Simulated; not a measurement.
**How methods differ on SbH3 (SMILES [H][Sb]([H])[H])**

SbH3 has 4 atoms, charge 0, and is taken as a singlet. As SMILES, `[H][Sb]([H])[H]`. Geometry: a GFN2-xTB relaxation, a rough one for these elements and not checked as a minimum.

```xyz
4

Sb   -0.0054    0.0070    0.7453
H     1.3628   -0.0310   -0.2384
H    -0.6566    1.1911   -0.2614
H    -0.7008   -1.1671   -0.2455
```

Quantity: the energy change with the Sb1–H3 bond stretched from 1.685 to 3.370 Å, in eV. The values are calculated.

```
                        level                    kind  program  value (eV)  less FCI/STO-3G  CPU time (all runs)
      PBE/STO-3G (restricted)                     GGA  unnamed        5.06            +1.40                2.4 s
   revPBE/STO-3G (restricted)                     GGA  unnamed        4.96            +1.30                2.5 s
   r2SCAN/STO-3G (restricted)                meta-GGA  unnamed        5.42            +1.76                6.6 s
  r2SCAN0/STO-3G (restricted)         hybrid meta-GGA  unnamed        5.98            +2.32                6.2 s
CAM-B3LYP/STO-3G (restricted)  range-separated hybrid  unnamed        6.17            +2.51                  3 s
      MP2/STO-3G (restricted)     perturbation theory  unnamed        5.25            +1.59               0.52 s
  BCCD(T)/STO-3G (restricted)   coupled cluster or CI  unnamed        3.65            -0.01               0.58 s
                   FCI/STO-3G      exact in the basis  unnamed        3.66             0.00                0.9 s
```

FCI/STO-3G is exact within its basis and frozen core, so for wave-function methods in that basis the difference is their error; functionals converge differently with the basis, so for them it is only a difference. All-electron rows without a relativistic Hamiltonian named are non-relativistic. The first shape isn't each level's own minimum. The values span 3.65 to 6.17 eV. All rows use very small basis sets, so none should be taken for the real molecule's value. In the correlated wave-function rows the outer d shell of Sb is correlated, in sets not made for it. In so small a basis fixed costs decide the times, and correlated methods can beat functionals. CPU times are rough (shared hosts).

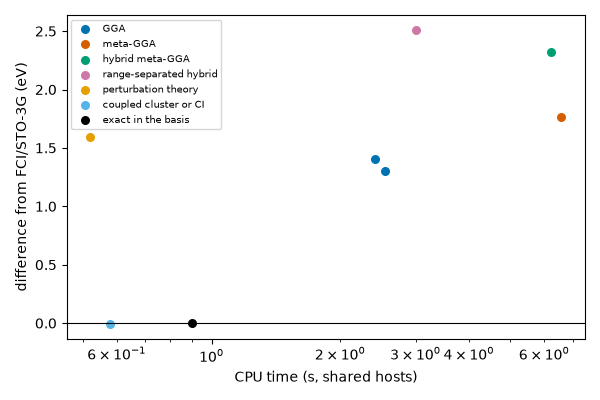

Difference from FCI/STO-3G against processor time, one point a level.

Time and hardware: 16 timed runs behind this (inputs of 4 atoms) took 0.22 to 3.6 s of wall time each (median 1.2 s), on one thread of Arm Neoverse V1. Launch command of the longest: `dft run input.yaml --threads 1 --pin off --max-ram 2610MiB --events-out events.jsonl --progress --plain --runs-dir runs`. The machines were shared with other jobs. The program was a development build.
